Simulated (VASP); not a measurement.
# From one sheet to two: 1T-ZrS2 monolayer, part 3 of 9

What are the lattice, gap and band positions of 1T-ZrS2 monolayer, and what does a second sheet change?

VASP 6.6.1, plane waves and PAW; the level of theory is named at each step.

So far. Step 2 (Relaxing the monolayer): The run ended after 5 ionic steps, 0.040 eV below its first step, once forces and stress met EDIFFG = -0.015. Step 3 (A second relaxation): The start already met the threshold, so nothing moved.

### 4. Vacuum level and density of states

Level of this step: r2SCAN with rVV10; plane waves and PAW (Zr_sv, S) (VASP).

A static run writes the electrostatic potential without exchange and correlation (LVHAR), which is flat in the vacuum and gives the level to count from. The dipole correction cancels the field that unlike faces would set up across the vacuum.

INCAR

```
SYSTEM = ZrS2
PREC = Normal
ENCUT = 350
EDIFF = 1E-06
NELM = 120
ISMEAR = 0
SIGMA = 0.03
LREAL = .FALSE.
ALGO = Normal
METAGGA = R2SCAN
LUSE_VDW = .TRUE.
IVDW_NL = 2
BPARAM = 11.95
CPARAM = 0.0093
LASPH = .TRUE.
NBANDS = 18
LORBIT = 11
LWAVE = .FALSE.
LCHARG = .TRUE.
IDIPOL = 3
LDIPOL = .TRUE.
DIPOL = 0.5 0.5 0.5
LVHAR = .TRUE.
LVACPOTAV = .TRUE.
NEDOS = 1500
LELF = .TRUE.
```

POSCAR

```
ZrS2
1.0
    3.6739216402      0.0000000000      0.0000000000
   -1.8369608201      3.1817094719      0.0000000000
    0.0000000000      0.0000000000     22.0000000000
Zr S
1 2
Direct
    0.0000000000      0.0000000000      0.5000000000
    0.3333333333      0.6666666667      0.4343828352
    0.6666666667      0.3333333333      0.5656171648
```

KPOINTS

```
Automatic mesh
0
Gamma
9 9 1
0 0 0
```

KPOINTS_OPT

```
Line mode
14
Line-mode
Reciprocal
  0.00000000   0.00000000   0.00000000 GAMMA
  0.50000000   0.00000000   0.00000000 M

  0.50000000   0.00000000   0.00000000 M
  0.33333333   0.33333333   0.00000000 K

  0.33333333   0.33333333   0.00000000 K
  0.00000000   0.00000000   0.00000000 GAMMA
```

Potentials, in the order of the species: Zr_sv and S (PBE family, release 64).

Run with:

```bash
$ mpirun -np 4 vasp_std
```

The log of the run:

```text
[banner, memory and clock lines left out]
running    4 mpi-ranks, on    1 nodes
 distrk:  each k-point on    4 cores,    1 groups
 distr:  one band on    1 cores,    4 groups

 POSCAR found type information on POSCAR ZrS
 POSCAR found :  2 types and       3 ions
 [... a notice as in an earlier step ...]

 [... a notice as in an earlier step ...]

 LDA part: xc-table for (None), standard interpolation
|                                                                             |
|           W    W    AA    RRRRR   N    N  II  N    N   GGGG   !!!           |
|           W    W   A  A   R    R  NN   N  II  NN   N  G    G  !!!           |
|           W    W  A    A  R    R  N N  N  II  N N  N  G       !!!           |
|           W WW W  AAAAAA  RRRRR   N  N N  II  N  N N  G  GGG   !            |
|           WW  WW  A    A  R   R   N   NN  II  N   NN  G    G                |
|           W    W  A    A  R    R  N    N  II  N    N   GGGG   !!!           |
|                                                                             |
|     The number of bands has been changed from the values supplied in        |
|     The orbitals not found in the WAVECAR file will be initialized with     |
|     random numbers, which is usually adequate. For correlated               |
|     calculations, however, you should redo the groundstate calculation.     |
|     I found NBANDS = 18. Now, NBANDS = 20.                                  |
|                                                                             |

 POSCAR, INCAR and KPOINTS ok, starting setup
 FFT: planning ... GRIDC
 FFT: planning ... GRID_SOFT
 FFT: planning ... GRID
 WAVECAR not read
 entering main loop
       N       E                     dE             d eps       ncg     rms          rms(c)
Total rVV10 correction in eV:      0.6513267    24.9436340
DAV:   1     0.985458605581E+02    0.98546E+02   -0.92808E+03   608   0.681E+02
DAV:   2    -0.377999095399E+02   -0.13635E+03   -0.13442E+03   652   0.188E+02
DAV:   3    -0.531933991167E+02   -0.15393E+02   -0.15315E+02   864   0.527E+01
DAV:   4    -0.536185429453E+02   -0.42514E+00   -0.42163E+00   684   0.903E+00
DAV:   5    -0.536438435149E+02   -0.25301E-01   -0.25283E-01   776   0.173E+00    0.176E+01
Total rVV10 correction in eV:      0.6598163    24.9452843
DAV:   6    -0.434216262768E+02    0.10222E+02   -0.67454E+00   676   0.170E+01    0.802E+00
Total rVV10 correction in eV:      0.6641108    24.9448844
DAV:   7    -0.433973148435E+02    0.24311E-01   -0.77871E-01   636   0.523E+00    0.402E+00
Total rVV10 correction in eV:      0.6660730    24.9448871
DAV:   8    -0.434328886397E+02   -0.35574E-01   -0.16806E-01   724   0.213E+00    0.465E-01
Total rVV10 correction in eV:      0.6680547    24.9447851
DAV:   9    -0.434324472745E+02    0.44137E-03   -0.22389E-02   576   0.793E-01    0.553E-01
Total rVV10 correction in eV:      0.6686890    24.9448166
DAV:  10    -0.434334589472E+02   -0.10117E-02   -0.13785E-03   728   0.206E-01    0.359E-01
Total rVV10 correction in eV:      0.6696761    24.9448136
DAV:  11    -0.434341061577E+02   -0.64721E-03   -0.84299E-04   592   0.195E-01    0.139E-01
Total rVV10 correction in eV:      0.6703941    24.9447728
DAV:  12    -0.434344606422E+02   -0.35448E-03   -0.20623E-04   620   0.899E-02    0.224E-02
Total rVV10 correction in eV:      0.6712858    24.9445391
DAV:  13    -0.434350327306E+02   -0.57209E-03   -0.23670E-04   536   0.709E-02    0.249E-02
Total rVV10 correction in eV:      0.6716513    24.9443812
DAV:  14    -0.434352393870E+02   -0.20666E-03   -0.54551E-05   596   0.411E-02    0.252E-02
Total rVV10 correction in eV:      0.6721736    24.9440265
DAV:  15    -0.434356590665E+02   -0.41968E-03   -0.98761E-05   616   0.562E-02    0.111E-02
Total rVV10 correction in eV:      0.6722506    24.9438804
DAV:  16    -0.434358261652E+02   -0.16710E-03   -0.19421E-05   640   0.280E-02    0.441E-03
Total rVV10 correction in eV:      0.6722563    24.9437354
DAV:  17    -0.434359558461E+02   -0.12968E-03   -0.11752E-05   648   0.167E-02    0.222E-03
Total rVV10 correction in eV:      0.6722285    24.9436638
DAV:  18    -0.434360049619E+02   -0.49116E-04   -0.28199E-06   624   0.875E-03    0.834E-04
Total rVV10 correction in eV:      0.6722188    24.9436451
DAV:  19    -0.434360191403E+02   -0.14178E-04   -0.12011E-06   544   0.748E-03    0.995E-04
Total rVV10 correction in eV:      0.6722174    24.9436473
DAV:  20    -0.434360214006E+02   -0.22602E-05   -0.26221E-07   460   0.462E-03    0.430E-04
Total rVV10 correction in eV:      0.6722171    24.9436499
DAV:  21    -0.434360222816E+02   -0.88103E-06   -0.17951E-07   412   0.373E-03
|                                                                             |
|           W    W    AA    RRRRR   N    N  II  N    N   GGGG   !!!           |
|           W    W   A  A   R    R  NN   N  II  NN   N  G    G  !!!           |
|           W    W  A    A  R    R  N N  N  II  N N  N  G       !!!           |
|           W WW W  AAAAAA  RRRRR   N  N N  II  N  N N  G  GGG   !            |
|           WW  WW  A    A  R   R   N   NN  II  N   NN  G    G                |
|           W    W  A    A  R    R  N    N  II  N    N   GGGG   !!!           |
|                                                                             |
|     Did not find any points to average over, which means that no vacuum     |
|     field-free region was found. Please increase the size of  your cell     |
|     in the dimension of the dipole correction to obtain accurate            |
|     workfunction values.                                                    |
|                                                                             |

Total rVV10 correction in eV:      0.6722155    24.9436510
Total rVV10 correction in eV:      0.6722165    24.9436513
   1 F= -.43436022E+02 E0= -.43436022E+02  d E =-.927947E-14
 Start KPOINTS_OPT (optional k-point list driver)
k-point batch [1-12\42]
       N       E                     dE             ncg
DAV:   1    -0.359168167344E+04   -0.62670E+04      664
DAV:   2    -0.502401457219E+04   -0.14323E+04      692
DAV:   3    -0.518401041213E+04   -0.16000E+03      832
DAV:   4    -0.518720463890E+04   -0.31942E+01      648
DAV:   5    -0.518733903465E+04   -0.13440E+00      736
DAV:   6    -0.518734072596E+04   -0.16913E-02      696
DAV:   7    -0.518734077772E+04   -0.51753E-04      752
DAV:   8    -0.518734077839E+04   -0.67068E-06      644
[...]
k-point batch [37-42\42]
       N       E                     dE             ncg
DAV:   1     0.130228108047E+04   -0.21745E+04      304
DAV:   2     0.479852909075E+03   -0.82243E+03      336
DAV:   3     0.380275434582E+03   -0.99577E+02      400
DAV:   4     0.378304359125E+03   -0.19711E+01      348
DAV:   5     0.378264810958E+03   -0.39548E-01      364
DAV:   6     0.378264355791E+03   -0.45517E-03      340
DAV:   7     0.378264337807E+03   -0.17984E-04      380
DAV:   8     0.378264337599E+03   -0.20817E-06      308
```

Run time: 2.1 min. Hardware: 4 MPI ranks of Intel Xeon Platinum 8259CL at 2.50GHz (Skylake/Cascade Lake), shared host; peak memory 0.73 GiB.

Parts of OUTCAR (step 4):

```text
The static configuration has the point symmetry D_3d.

 Found     12 irreducible k-points:

   k-points           NKPTS =     12   k-points in BZ     NKDIM =     12   number of bands    NBANDS=     20

   NELECT =      24.0000    total number of electrons

 E-fermi :  -3.7030

 k-point     1 :       0.0000    0.0000    0.0000
  band No.  band energies     occupation
    ...
      8      -6.5778      2.00000
      9      -6.5778      2.00000
     10      -4.6631      2.00000
     11      -3.8516      2.00000
     12      -3.8515      2.00000
     13      -1.8280      0.00000
     14      -1.8280      0.00000
     15      -0.8017      0.00000
     16       1.7969      0.00000
     17       1.7969      0.00000
    ...

 k-point     2 :       0.1111    0.0000    0.0000
  band No.  band energies     occupation
    ...
      8      -6.8080      2.00000
      9      -6.5042      2.00000
     10      -4.5940      2.00000
     11      -4.3914      2.00000
     12      -4.1613      2.00000
     13      -1.7476      0.00000
     14      -1.4299      0.00000
     15      -0.6473      0.00000
     16       1.2966      0.00000
     17       1.7097      0.00000
    ...

  Total        0.0244930      0.0244930     -0.0879079     -0.0000000      0.0000000      0.0000000
  in kB        0.1525947      0.1525947     -0.5476779     -0.0000000      0.0000000      0.0000000
  external PRESSURE =      -0.0808295 kB  Pullay stress =       0.0000000 kB

 POSITION                                       TOTAL-FORCE (eV/Angst)
 -----------------------------------------------------------------------------------
      0.00000      0.00000     11.00000         0.000000      0.000000      0.000000
     -0.00000      2.12114      9.55642        -0.000000      0.000000     -0.000645
      1.83696      1.06057     12.44358         0.000000      0.000000      0.000645
 -----------------------------------------------------------------------------------
    total drift:                               -0.000000     -0.000000      0.000000

  FREE ENERGIE OF THE ION-ELECTRON SYSTEM (eV)
  ---------------------------------------------------
  free  energy   TOTEN  =       -43.4360222816 eV

  energy  without entropy=      -43.4360222816  energy(sigma->0) =      -43.43602228

 vacuum level on the upper side and lower side of the slab         2.930         2.930

[... 10 parts as in an earlier step ...]

[... 4 further parts left out ...]
```

This step gave:

```
Fermi energy                                      : -3.703 eV
least gap on mesh and path                        : 1.514 eV
least direct gap on mesh and path                 : 2.024 eV
vacuum levels                                     : 2.93, 2.93 eV
ionisation potentials of the upper and lower face : 6.782, 6.782 eV
electron affinities of the upper and lower face   : 5.267, 5.267 eV
```

Electronic bands along the path, in eV, zero at the valence-band top; v1 is the highest filled band, c1 the lowest empty one:

| point | v4 | v3 | v2 | v1 | c1 | c2 | c3 | c4 |
| --- | --- | --- | --- | --- | --- | --- | --- | --- |
| Γ | -2.73 | -0.81 | 0.00 | 0.00 | 2.02 | 2.02 | 3.05 | 5.65 |
| M | -2.48 | -2.23 | -1.15 | -0.97 | 1.51 | 3.78 | 4.10 | 6.01 |
| K | -3.11 | -1.82 | -1.82 | -1.56 | 2.77 | 3.58 | 3.58 | 5.71 |
| Γ | -2.73 | -0.81 | 0.00 | 0.00 | 2.02 | 2.02 | 3.05 | 5.65 |

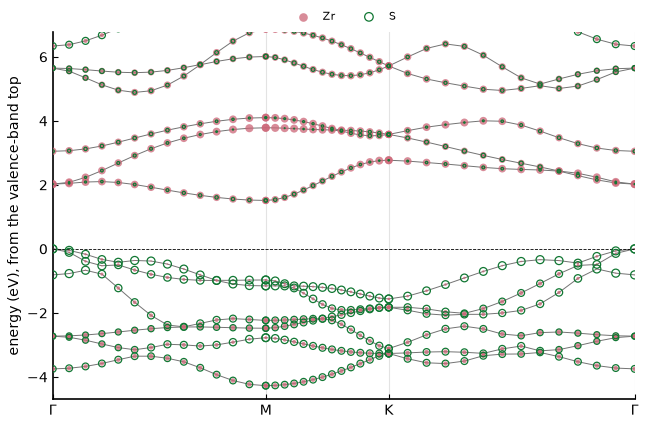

Electronic bands along the path; dots are coloured as in the legend, and their area grows with the weight.

Zero at the Fermi level. Planar average of the electrostatic potential against height:

| height (Å) | planar average of the electrostatic potential (eV) |
| --- | --- |
| 0 | 6.63 |
| 2 | 6.63 |
| 4 | 6.63 |
| 6 | 6.63 |
| 8 | 6.36 |
| 10 | -7.22 |
| 12 | -7.22 |
| 14 | 6.36 |
| 16 | 6.63 |
| 18 | 6.63 |
| 20 | 6.63 |

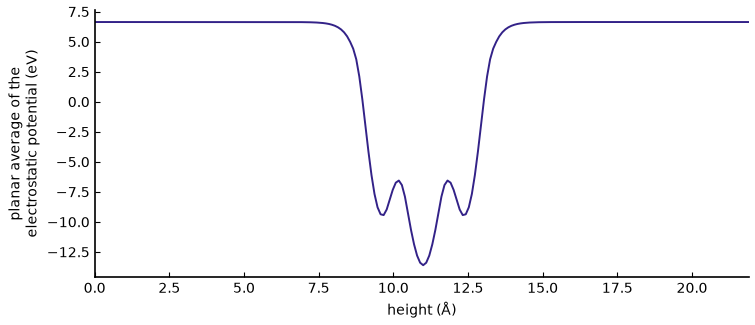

Planar average of the electrostatic potential, plotted against height.

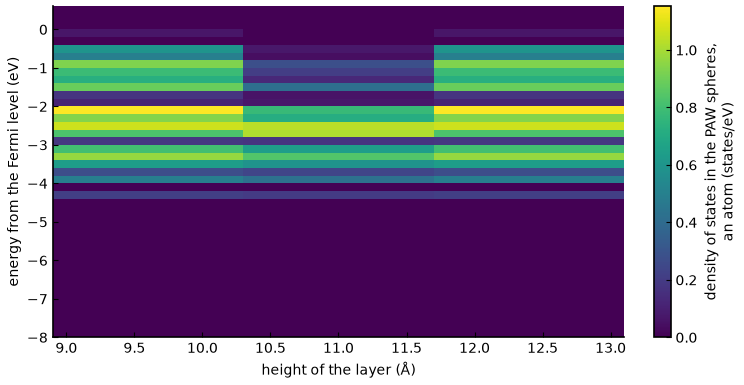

Density of states in the PAW spheres, an atom over height of the layer and energy from the Fermi level.

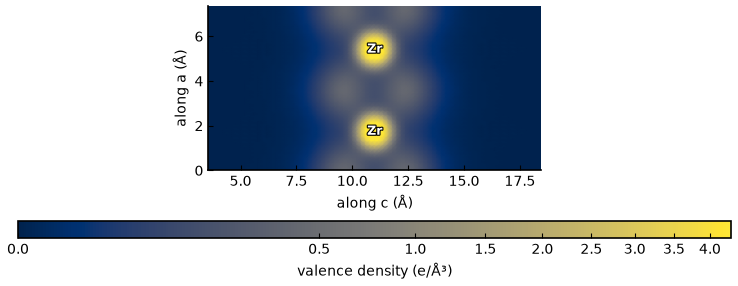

Valence density in the ca plane at fractional y = 0.000, with atoms of Zr within 0.2 Å of it. It is the smooth field of the valence electrons, not physical close to the nuclei. The map starts off the cell's origin, so that atoms lie inside it. The colour scale is stretched toward low values. The far vacuum is left out of the map.

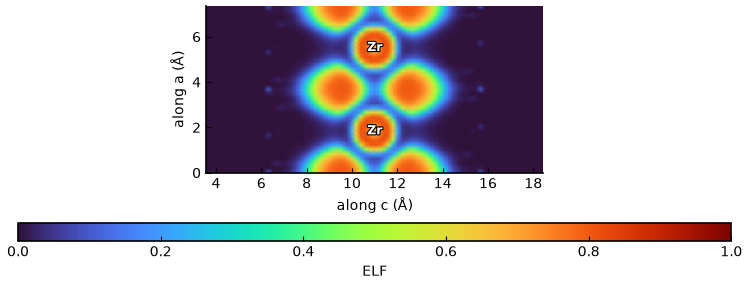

ELF in the ca plane at fractional y = 0.000, with atoms of Zr within 0.2 Å of it. It is the smooth field of the valence electrons, not physical close to the nuclei. The map starts off the cell's origin, so that atoms lie inside it. The far vacuum is left out of the map.

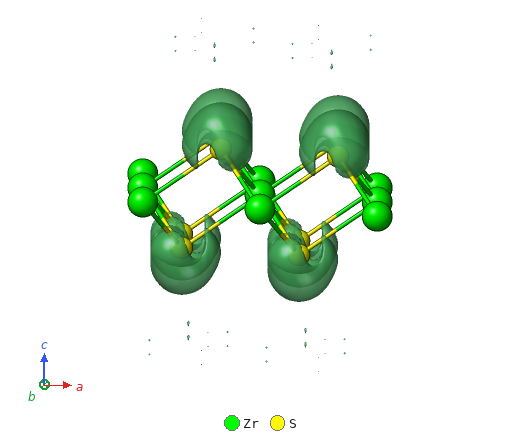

Surface of ELF = 0.85. 2×2×1 cells are drawn.

The map of layer states is cut here 0.5 eV above the Fermi level, so it leaves out the states above that.

The vacuum level lies 6.78 eV above the highest filled level at the upper face; both faces agree, as the slab has next to no dipole.

The program found no field-free point at its default tolerance, but its printed level agrees with the flat part of the planar average.

[end of part 3 of 9]

[Lines on the potential files, build, host, timing and source positions are cut from VASP's logs without a mark.]

[Logs are printed without paths, hosts, clocks, repeated set-up lines and the standing remarks that a program may print on its own settings, such as how far it seeks lower states.]

[Hosts, paths, dates, database ids (printed as entryN), source tags and the programs' standing remarks are cut or masked in the printed files.]

[Runs that stopped without an error message from VASP are left out.]

[In band tables of VASP the shares of atoms and orbitals are scaled to a sum of 1 inside the atoms' spheres.]
